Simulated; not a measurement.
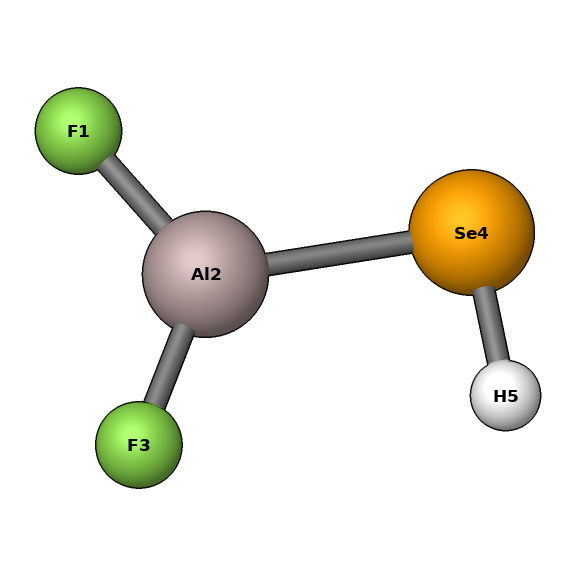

The questions are on Mulliken charges. Computed geometry: PBE0-D4/def2-TZVP optimisation. No frequency run is at hand to confirm it as a minimum. Method: RKS PBE0-D4/def2-TZVP.

List the Mulliken charges.

```
atom  value (e)
  F1      −0.32
 Al2       0.76
  F3      −0.32
 Se4      −0.27
  H5       0.16
```

Mulliken values depend strongly on the basis set and can even reverse the polarity of a bond.

Time and hardware: the PBE0-D4/def2-TZVP relaxation behind this (5 atoms in its input) took 17 s on 4 threads (processor not recorded). The program was a development build.
